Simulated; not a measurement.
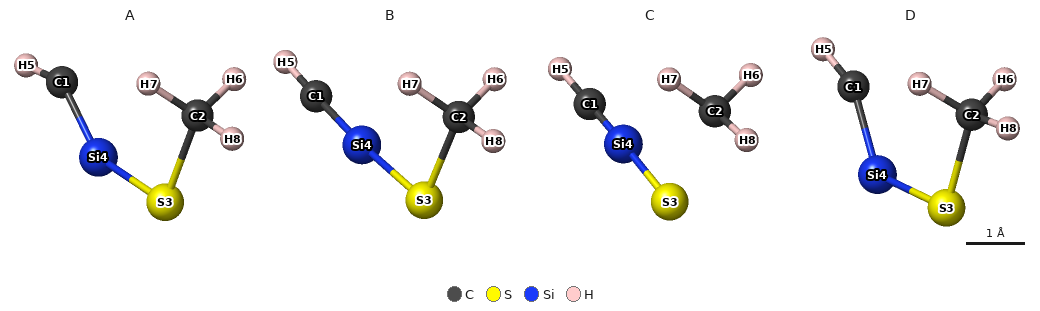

4 geometries from one relaxation of C2H4SSi, in shuffled order. Style: ball-and-stick. Shown from a free direction.



Level of theory: RKS PBE-D4/def2-SVP. Settings: force threshold 0.03 eV/Å; at most 250 steps.

Put them in the order of the run, from the start to the converged end.

Answer. C, B, A, D. They are steps 0, 3, 8, 14, at +1163.4 kJ/mol, +32.4 kJ/mol, +10.6 kJ/mol relative to the last. Si4 moves most after the best rigid fit: 0.57 Å. Largest moves by element: Si 0.57 Å, S 0.51 Å, H 0.36 Å, C 0.33 Å. Some distances before and after: C1–Si4 1.204 → 1.667 Å, S3–Si4 1.681 → 2.135 Å, C2–S3 2.155 → 1.841 Å, C2–Si4 2.872 → 3.103 Å. Bond angles that change, for instance: C1–Si4–S3 178.6° → 128.6°, Si4–C1–H5 179.9° → 149.3°. Over 14 geometry steps the energy falls by 1163.4 kJ/mol. The largest force component goes from 43 to 0.0085 eV/Å.

The run behind this (8 atoms in its input) took 16 s on 2 threads of Arm Neoverse V2. Command: `dft run in.yaml --threads 2 --pin off --events-out ev --progress --plain --max-ram 4352MiB`. The host was shared, so the time is rough. The program was a development build.
